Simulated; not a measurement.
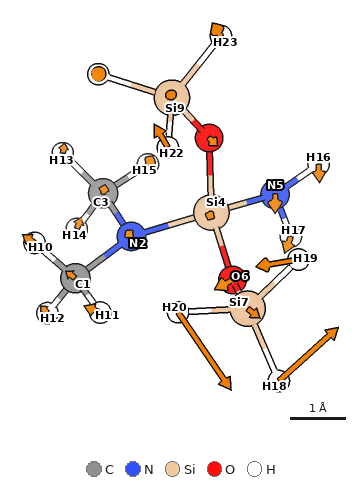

A relaxation of C2H14N2O2Si3. The starting structure is drawn; orange arrows show the displacements, at their true length. The two geometries are superimposed by the best rigid fit.

The picture is a ball-and-stick view, seen from a free direction.

The start comes from GFN2-xTB.

These are results of RKS PBE0-D4/def2-TZVP, not measurements.

The input:
```yaml
crystal:
  periodic: [false, false, false]
  atoms:
    - {symbol: C, position_ang: [1.502350, -0.787700, -1.375600]}
    - {symbol: N, position_ang: [0.597140, -1.283340, -0.368010]}
    - {symbol: C, position_ang: [1.178450, -2.330730, 0.435340]}
    - {symbol: Si, position_ang: [-0.705870, -0.349470, 0.233820]}
    - {symbol: N, position_ang: [-1.867120, -1.424120, 0.903740]}
    - {symbol: O, position_ang: [-1.248060, 0.538630, -1.015710]}
    - {symbol: Si, position_ang: [-1.517160, 1.998260, -1.650090]}
    - {symbol: O, position_ang: [-0.349310, 0.663690, 1.458660]}
    - {symbol: Si, position_ang: [0.540350, 1.931970, 1.913820]}
    - {symbol: H, position_ang: [2.388340, -0.316400, -0.930300]}
    - {symbol: H, position_ang: [0.989350, -0.057310, -1.994230]}
    - {symbol: H, position_ang: [1.835990, -1.616100, -2.007650]}
    - {symbol: H, position_ang: [2.063210, -1.977680, 0.980160]}
    - {symbol: H, position_ang: [1.479180, -3.165210, -0.205900]}
    - {symbol: H, position_ang: [0.441090, -2.677560, 1.152560]}
    - {symbol: H, position_ang: [-2.527710, -1.036590, 1.556180]}
    - {symbol: H, position_ang: [-2.334440, -2.050460, 0.270690]}
    - {symbol: H, position_ang: [-2.340380, 1.691560, -2.817450]}
    - {symbol: H, position_ang: [-2.216320, 2.842650, -0.682120]}
    - {symbol: H, position_ang: [-0.233240, 2.597800, -2.023720]}
    - {symbol: H, position_ang: [1.915700, 1.475960, 2.136860]}
    - {symbol: H, position_ang: [0.519550, 2.970210, 0.879800]}
    - {symbol: H, position_ang: [-0.111080, 2.361930, 3.149160]}
basis:
  gaussian: {orbitals: def2-TZVP}
hamiltonian: {xc: pbe0, dispersion: d4}
relax: {f_tol: 0.005, max_steps: 150}
```

**What did the optimiser do to the structure, and how much energy did it gain?**

H20 moves most after the best rigid fit: 1.79 Å. By element the largest moves are H 1.79 Å, O 0.43 Å, N 0.41 Å, Si 0.31 Å, C 0.24 Å. Near-neighbour distances that change, for instance: Si7–H18 1.461 → 1.487 Å, Si9–H23 1.461 → 1.484 Å, Si4–N5 1.718 → 1.696 Å, Si9–H21 1.466 → 1.488 Å. Bond angles that change, for instance: O6–Si7–H18 102.6° → 110.7°, Si4–O6–Si7 148.4° → 140.6°, Si4–O8–Si9 145.2° → 139.3°. Among other motions, groups turn about O6–Si7 by about 110°, Si4–O6 by about 50°, O8–Si9 by about 30°. Over 58 accepted moves (64 points after the start) the energy falls by 0.168 eV. Largest force component: 0.75 eV/Å at the start, 0.0041 eV/Å at the end. The line search rejected the trial steps at points 4, 16, 22, 23, 37, 42 of the run, counted from 0. The forces were under the threshold at step 35 (counted from 0), but the run went on from there.

Cost: the PBE0-D4/def2-TZVP relaxation behind this (23 atoms in its input) took 97 s of wall time on one NVIDIA H100 GPU, with 6 threads (processor not recorded). The GPU was shared with other jobs. The program was a development build.
